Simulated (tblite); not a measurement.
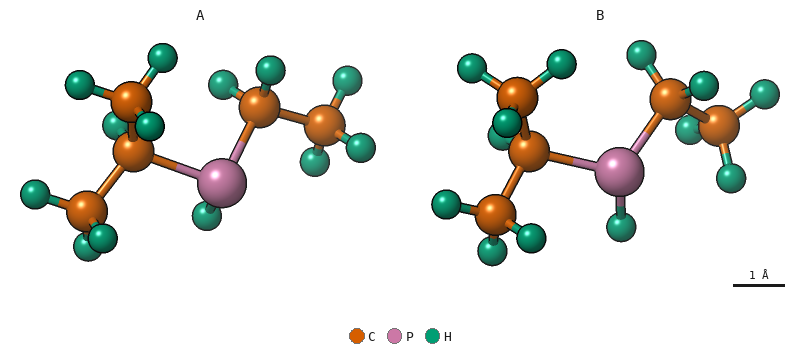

Two geometries of C5H13P, drawn at one scale. One is the start of a relaxation, the other its converged end. Style: ball-and-stick. Shown at a tilt.

Theory: GFN2-xTB geometry optimisation, gas phase in tblite 0.8.0. 

> Which one is relaxed?

Structure A is the relaxed one. The largest move after the best rigid fit is that of an H atom, 0.98 Å. Largest moves by element: H 0.98 Å, C 0.36 Å, P 0.25 Å. Near-neighbour distances that change, for instance: H–P 1.461 → 1.405 Å, C–H 1.125 → 1.089 Å, C–P 1.834 → 1.865 Å, C–P 1.856 → 1.880 Å. Among the angles between lasting bonds that change: C–P–H 112.7° → 94.6°, C–P–C 113.4° → 99.3°, C–P–H 106.3° → 94.1°. Among other motions, groups turn about C–C by about 40°. After 116 geometry steps the energy has fallen by 118.2 kJ/mol. The run took 0.71 s on 1 thread of Arm Neoverse V1, on a shared host.
